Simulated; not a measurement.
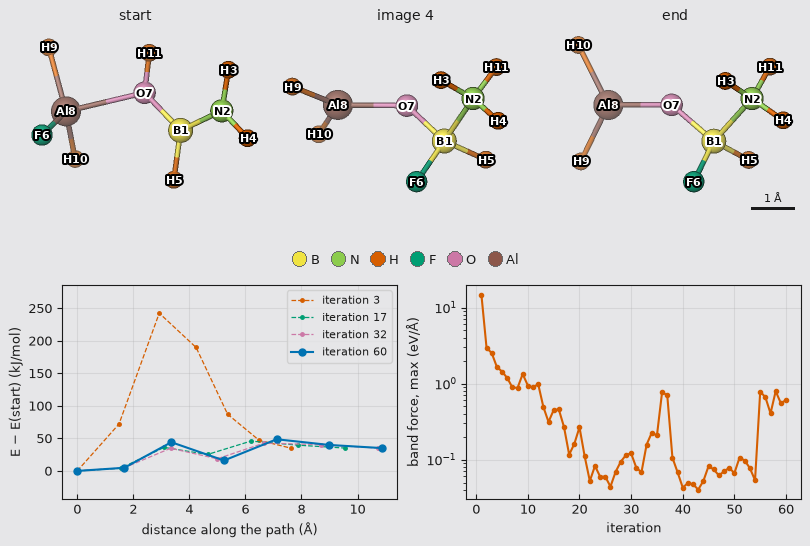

A search for the minimum-energy path of AlBNH6OF by the nudged elastic band. Images are numbered from 0 (start) to 6 (end). The plot follows the band through its iterations. Style: ball-and-stick. Shown at a tilt.

These are results of an electronic-structure code, RKS PBE0/def2-SVP, not measurements. Run with 5 movable images; climbing image; force threshold 0.03 eV/Å; iteration limit 60; starting path through a guess of the saddle point.

**Judge this run.**

The result isn't final. The band hadn't converged when the run stopped after 60 iterations. The largest component of the band force went from 15 to 0.61 eV/Å. The barrier read from it is provisional: over the last two iterations the highest image moved from 47.0 kJ/mol to 48.7 kJ/mol. The first iteration put the highest image at 546.4 kJ/mol. Forward barrier 48.7 kJ/mol, backward barrier 13.5 kJ/mol, with image 4 at the top; the reaction energy is +35.1 kJ/mol. The profile has 2 maxima (images 2, 4) with a dip at image 3 (+16.0 kJ/mol), which on an unconverged band is provisional.

Cost: 5.8 min on 2 threads of AMD EPYC 9R45 (Zen 5), with other jobs on the host, peak memory 0.24 GiB.
